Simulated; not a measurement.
**What do other settings change for twisted 2H-MoSe2/1T-TaS2 bilayer, 87.80° (78 atoms)?**

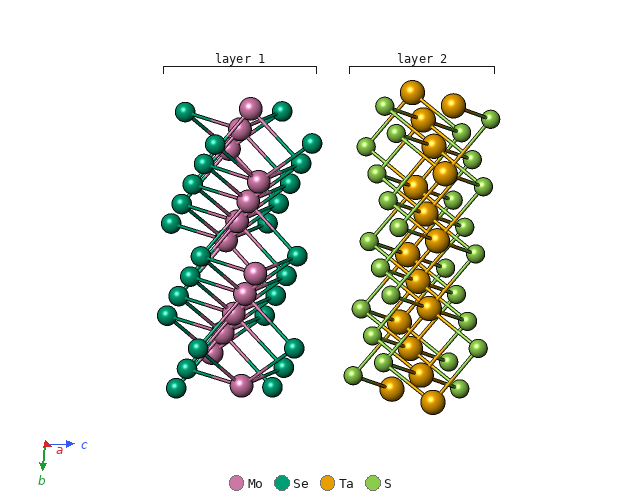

The cell (molybdenum pink, selenium teal, tantalum orange, sulfur green). Some periodic images of atoms are drawn too.

The cell holds 78 atoms: 13 Mo, 26 Se, 13 Ta and 26 S. Cell: a = 11.989 Å, b = 11.989 Å, c = 21.570 Å, α = 90.0°, β = 90.0°, γ = 120.0°. It derives from MoSe2 and TaS2. 2H-MoSe2 (a = 3.29 Å) under 1T-TaS2 (a = 3.36 Å), bilayer, commensurate cell of 13 unit cells a layer, twist 87.80 deg, both strained to the mean lattice constant; facing planes 3.17 Å apart; 12 Å of vacuum; layers as built, displaced by a Gaussian of 0.01 Å. Regions: layer 1, 39 atoms (13 Mo and 26 Se); layer 2, 39 atoms (13 Ta and 26 S). Vacuum lies along c.

Geometry: as built.

Reference run: Kohn-Sham DFT, PBE+D4, PAW (set soft_2, large core), plane waves, cutoff 420 eV, Γ point, fermi-dirac smearing of 0.05 eV.

- r.m.s. force component: 0.1919 eV/Å
- SCF cycles: 23
- time: 1.8 min on 4 threads of Arm Neoverse V2, shared host

Variants, in no order:
A. cutoff 250 eV
B. k-mesh 2×2×1
C. isolated slab (cell lengthened by the program)
D. cutoff 500 eV

Q: Order the variants from the smallest to the largest r.m.s. change of the forces.

D, C, A, B.

```csv
variant,"Δ force, r.m.s. (meV/Å)",share of r.m.s. force (%)
D. cutoff 500 eV,0.251,0.131
C. isolated slab (cell lengthened by the program),1.88,0.977
A. cutoff 250 eV,12.5,6.49
B. k-mesh 2×2×1,35.9,18.7
```

The slab bears a dipole and has periodic images along its normal, so a spurious field crosses the vacuum. The electron count is odd and the run has no spin polarisation, so levels at the top are partly filled by construction.

[Logs are printed without paths, hosts, clocks, repeated set-up lines and the standing remarks that a program may print on its own settings, such as how far it seeks lower states.]

[Hosts, paths, dates, database ids (printed as entryN), source tags and the programs' standing remarks are cut or masked in the printed files.]
